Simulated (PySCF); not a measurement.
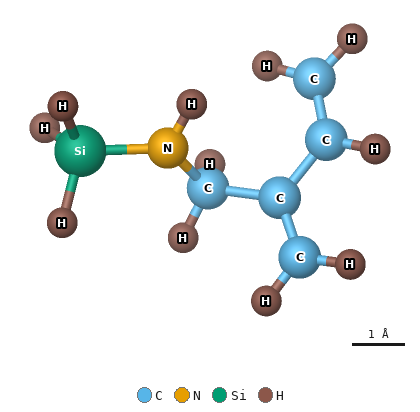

**Figure 1.** The structure (ball-and-stick view, seen at a tilt).

# C₅H₁₁NSi: NMR shielding calculation

C₅H₁₁NSi, SMILES C=CC(=C)CN[SiH3], computed with GIAO PW91/pcseg-1 NMR shielding, non-relativistic, IEF-PCM cyclohexane (PySCF 2.14.0).

The geometry comes from this level: GFN2-xTB. It belongs to a series of runs on one base structure; here: solvent cyclohexane; PW91/pcseg-1; aux def2-universal-jkfit. Figures and captions count atoms from 1; the log counts them from 0 in places.

### Input
```
{"job": {"kind": "nmr", "xc": "PW91", "basis": "pcseg-1", "solvent": "cyclohexane", "pop": true, "scf": {"aux": "def2-universal-jkfit"}}, "charge": 0, "multiplicity": 1}
C     -1.781070    -1.607682     0.662625
C     -1.947381    -0.294054     0.553930
C     -1.087309     0.632166    -0.171454
C     -1.414225     1.920663    -0.260991
C      0.190801     0.110114    -0.777231
N      1.170729    -0.152606     0.255480
Si     2.861455    -0.181259    -0.025784
H     -0.965268    -2.136304     0.198846
H     -2.474419    -2.213786     1.221001
H     -2.799770     0.168848     1.036143
H     -2.312472     2.310848     0.188645
H     -0.798303     2.627363    -0.789488
H      0.614262     0.857356    -1.450835
H     -0.022725    -0.790243    -1.374094
H      0.789065    -0.731291     0.988029
H      3.441733    -0.394878     1.296783
H      3.202538     1.114798    -0.614681
H      3.323602    -1.233735    -0.948581
```

The first line tells a small driver script what to run in PySCF; the rest is the geometry in Å.

Machine: 1 CPU thread, shared host.

Launched with:
```bash
OMP_NUM_THREADS=1 python <driver script> task.json out
```

### The program's output
```
final grid: 138056 points
cycle   1  E = -541.0799412131  dE =  5.481e-01  |g| = 5.665e-01  |ddm| = 4.380e+00
cycle   2  E = -540.9426129638  dE =  1.373e-01  |g| = 9.373e-01  |ddm| = 1.912e+00
cycle   3  E = -541.1601053263  dE = -2.175e-01  |g| = 1.756e-01  |ddm| = 1.431e+00
cycle   4  E = -541.1672895111  dE = -7.184e-03  |g| = 4.337e-02  |ddm| = 2.274e-01
cycle   5  E = -541.1676219237  dE = -3.324e-04  |g| = 2.450e-02  |ddm| = 5.808e-02
cycle   6  E = -541.1677729059  dE = -1.510e-04  |g| = 7.774e-03  |ddm| = 3.113e-02
cycle   7  E = -541.1677884270  dE = -1.552e-05  |g| = 2.310e-03  |ddm| = 1.022e-02
cycle   8  E = -541.1677897531  dE = -1.326e-06  |g| = 9.393e-04  |ddm| = 3.300e-03
cycle   9  E = -541.1677900001  dE = -2.470e-07  |g| = 1.311e-04  |ddm| = 1.081e-03
cycle  10  E = -541.1677900041  dE = -3.996e-09  |g| = 5.798e-05  |ddm| = 1.959e-04
cycle  11  E = -541.1677900049  dE = -8.185e-10  |g| = 1.444e-05  |ddm| = 7.425e-05
converged SCF energy = -541.1677900049

GIAO shielding tensors (ppm)
atom      isotropic    diamagn.    paramagn.     s11        s22        s33       span
  0 C       76.815     258.070    -181.255    -17.128     72.543    175.031    192.159
  1 C       49.633     250.896    -201.263    -52.011     53.942    146.966    198.977
  2 C       37.179     258.007    -220.828    -67.929     22.926    156.538    224.468
  3 C       68.747     253.541    -184.794    -13.769     73.234    146.776    160.544
  4 C      138.497     247.335    -108.838    120.940    131.313    163.238     42.298
  5 N      238.224     322.155     -83.931    211.923    233.523    269.227     57.304
  6 Si     391.015     882.298    -491.283    340.847    366.836    465.360    124.513
  7 H       26.190      34.609      -8.418     23.517     25.215     29.838      6.321
  8 H       26.307      28.238      -1.931     24.531     25.655     28.735      4.204
  9 H       25.167      30.890      -5.723     23.515     23.754     28.233      4.718
 10 H       26.368      30.674      -4.306     24.095     25.358     29.650      5.555
 11 H       26.159      31.954      -5.796     23.373     24.797     30.305      6.932
 12 H       28.548      32.667      -4.120     24.699     28.184     32.759      8.060
 13 H       27.409      31.687      -4.278     24.921     25.718     31.589      6.668
 14 H       31.355      36.122      -4.767     21.370     32.548     40.147     18.777
 15 H       27.037      29.800      -2.763     23.573     25.276     32.262      8.690
 16 H       27.043      30.290      -3.247     23.141     25.962     32.027      8.886
 17 H       26.735      29.335      -2.600     22.819     24.782     32.603      9.784
```

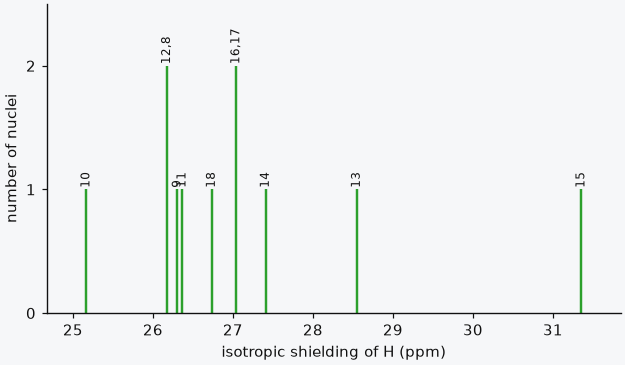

**Figure 2.** Isotropic shieldings of the hydrogen nuclei in this fixed geometry, labelled by atom number; shielding grows to the right, so chemical shift grows to the left. The least shielded is H10 (25.2 ppm), the most shielded H15 (31.4 ppm).

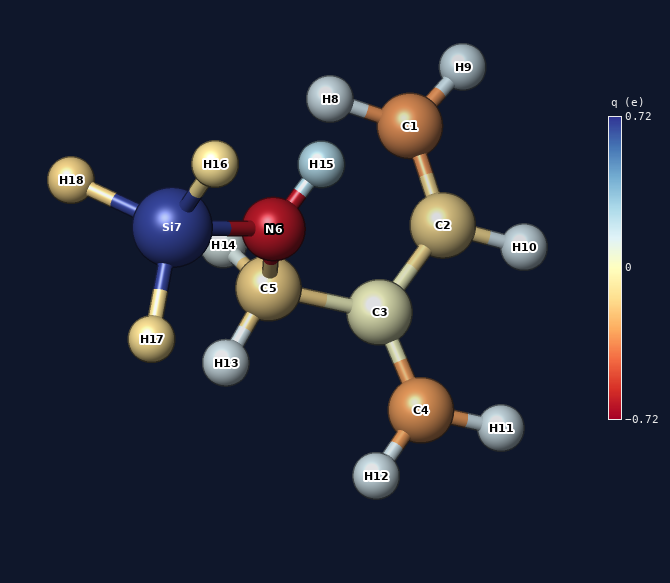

**Figure 3.** IAO charges, as the colour of each atom (ball-and-stick view, seen at a tilt; atoms are numbered from 1 in the order of the input). By element: C −0.32 to +0.01, N −0.65, Si +0.68 and H −0.16 to +0.26 e.

### Results in brief

- outcome: converged
- total energy: −541.167790 hartree
- HOMO: −5.33 eV
- LUMO: −1.87 eV
- dipole moment: 0.98 D
- isotropic shielding, C: 37.2 to 138.5 ppm
- isotropic shielding, N: 238.2 ppm
- isotropic shielding, Si: 391.0 ppm
- isotropic shielding, H: 25.2 to 31.4 ppm
- wall time: 70 s
- peak memory: 0.96 GiB

### Remarks

Settings chosen away from the usual ones: solvent cyclohexane; PW91/pcseg-1; aux def2-universal-jkfit.
